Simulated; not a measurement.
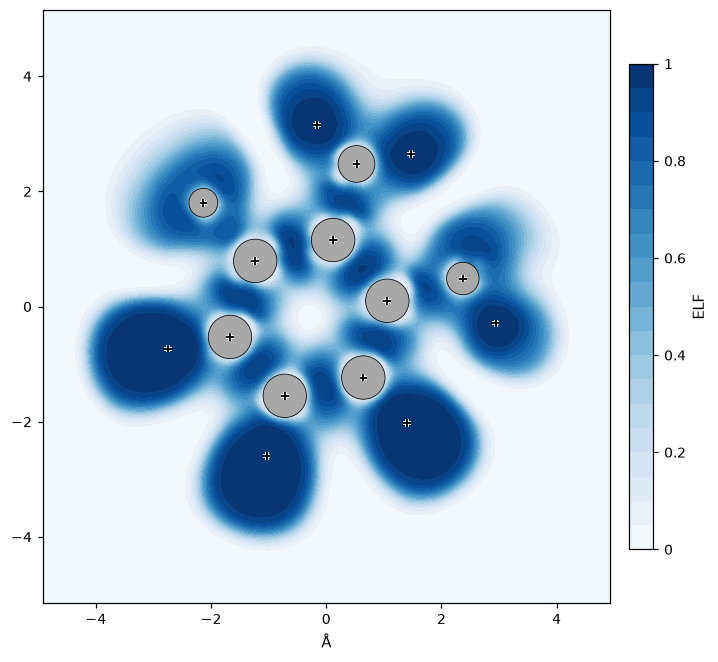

The electron localisation function on a plane through atoms (crosses mark nuclei in the plane; grey discs cover the cores).

The calculation used an electronic-structure code, isolated molecule in a Gaussian basis; Kohn-Sham density functional theory, functional PBE0.

Candidates:
A. C$_{6}$H$_{6}$FNO
B. CH$_{3}$NNaSe (charge −1)
C. FHNOSn (charge +1)

Question: Which system is this?

Answer: Candidate A: C$_{6}$H$_{6}$FNO on the plane of atoms C3, C4 and C5, which holds C, F, N, O and H. C–F (1.35 Å): the ELF peaks at about 0.85 between the atoms, as expected for a polar covalent bond. C–O (1.37 Å): the ELF peaks at about 0.90 between the atoms (a shared but strongly polarised pair).

Time and hardware: 3 timed runs behind this (inputs of 5 to 15 atoms) took 7.2 to 8.7 s of wall time each, on 1 to 4 threads of Arm Neoverse V1 or Arm Neoverse V2. The hosts were shared with other jobs. The program was a development build.
